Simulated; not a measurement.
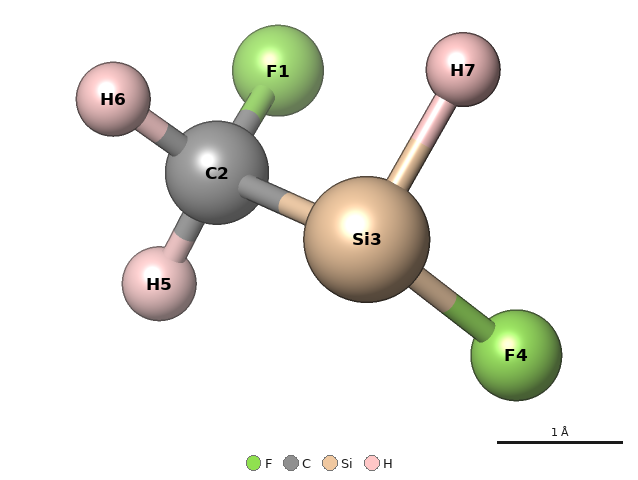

Orthographic view. Depth is shown by fading: the farther an atom, the more it takes the colour of the background. State: charge −1, singlet. Computed geometry: PBE-D4/def2-SVPD optimisation. No frequency run is at hand to confirm it as a minimum.

Write a Z-matrix (Å, degrees) in the order of the atom numbers, with these reference atoms: 2 to 1; 3 to 2, 1; 4 to 3, 2, 1; 5 to 2, 1, 3; 6 to 2, 5, 1; 7 to 3, 4, 2.

```
F  
C    1   1.458
Si   2   1.955   1   120.7
F    3   1.756   2   100.7   1   -60.8
H    2   1.114   1   104.6   3  -126.1
H    2   1.116   5   107.0   1   111.5
H    3   1.563   4    97.2   2   -95.4
```

Cost: the run behind this (7 atoms in its input) needed 36 s (wall time) on 2 threads of Arm Neoverse V1. The host was shared, and the program was a development build.
